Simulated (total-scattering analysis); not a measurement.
# Liquid TiO₂: neighbours and angles

Liquid TiO₂ at 2300 K, in a periodic box of 72 atoms; ab initio molecular dynamics, DFT, PBE-D3(BJ), plane waves, PAW, Langevin thermostat, no spin, fixed volume, run in the unnamed code. The density is 3.20 g/cm³, the mean pressure −0.7 GPa. All curves are averages over 0.6 ps. Such a short run of a small cell gives bond lengths well, but not slow rearrangements or the number of rare bonds. It starts from the last frame of a classical run.

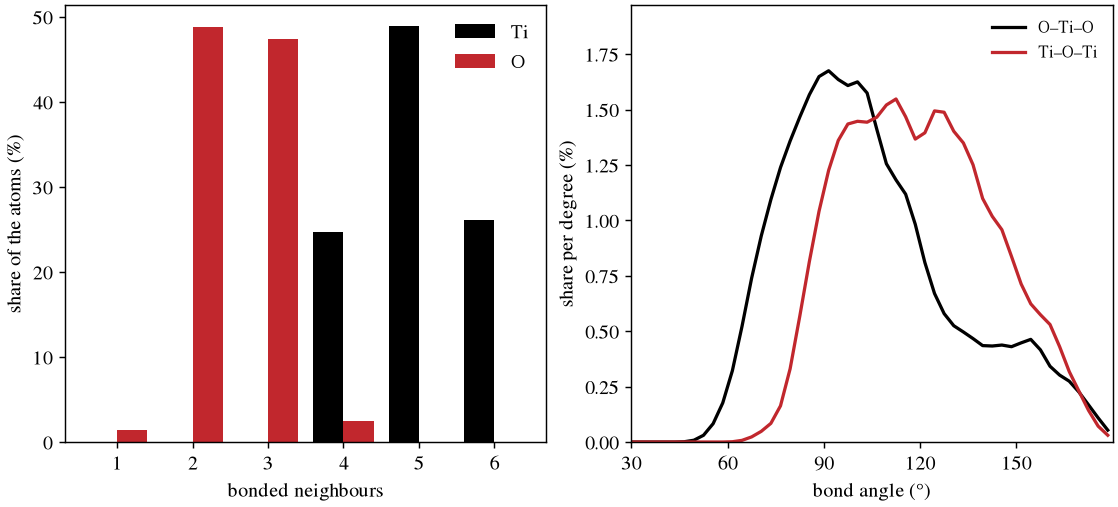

Two atoms count as bonded up to 2.74 Å for Ti–O, the first minimum of their pair function; no other pairs are counted. 49 % of the Ti atoms have five neighbours (5.02 on average). O atoms have two or three neighbours about equally often (49 and 47 %; 2.51 on average). The O–Ti–O angle is most common between 82° and 106°. The Ti–O–Ti angle is most common between 94° and 136°.

Values given without a source come from calculations.

Measured cost: 84 min on 4 threads of Arm Neoverse V2, shared host (unnamed code, dynamics stopped short of 575 steps, PBE-D3(BJ), TiO2, 72 atoms, k-mesh 1×1×1, cutoff 330 eV).
